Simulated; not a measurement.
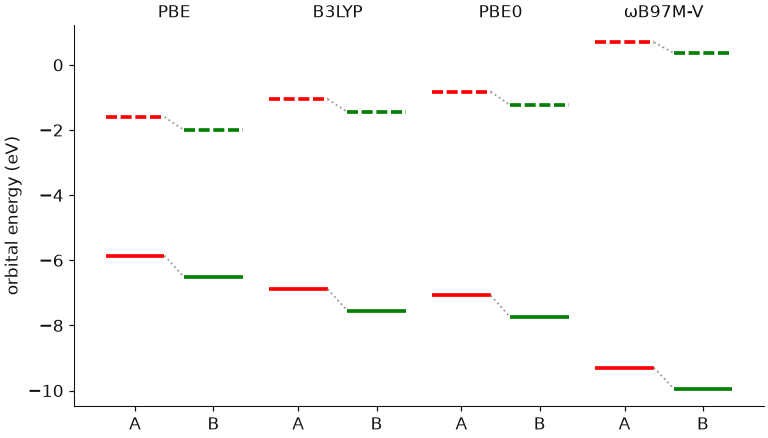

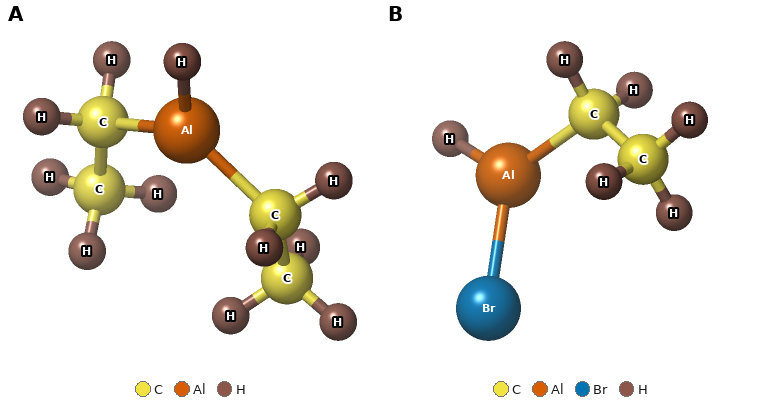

One change: A, C₄H₁₁Al (SMILES C[CH2][AlH][CH2]C), becomes B, C₂H₆AlBr (SMILES C[CH2][AlH][Br]). C₂H₅ on Al is replaced by Br. HOMO (solid) and LUMO (dashed) computed in def2-TZVPP at PBE0-D4/def2-TZVP geometries, both minima by their frequencies, gas phase. Empty levels above zero depend strongly on the basis.

> What does the change do to HOMO and LUMO?

PBE: the HOMO falls by 0.66 eV, the LUMO falls by 0.40 eV, and the separation goes from 4.25 to 4.52 eV. B3LYP: the HOMO falls by 0.66 eV, the LUMO falls by 0.39 eV, and the separation goes from 5.84 to 6.10 eV. PBE0: the HOMO falls by 0.67 eV, the LUMO falls by 0.42 eV, and the separation goes from 6.26 to 6.51 eV. ωB97M-V: the HOMO falls by 0.64 eV, the LUMO falls by 0.33 eV, and the separation goes from 9.99 to 10.30 eV.

> Do the functionals agree on the effect?

They agree on the direction for both levels; the HOMO shift lies between −0.67 and −0.64 eV and the LUMO shift between −0.42 and −0.33 eV, while the separations themselves differ by up to 5.8 eV between functionals.

Note: one conformer of each flexible molecule.
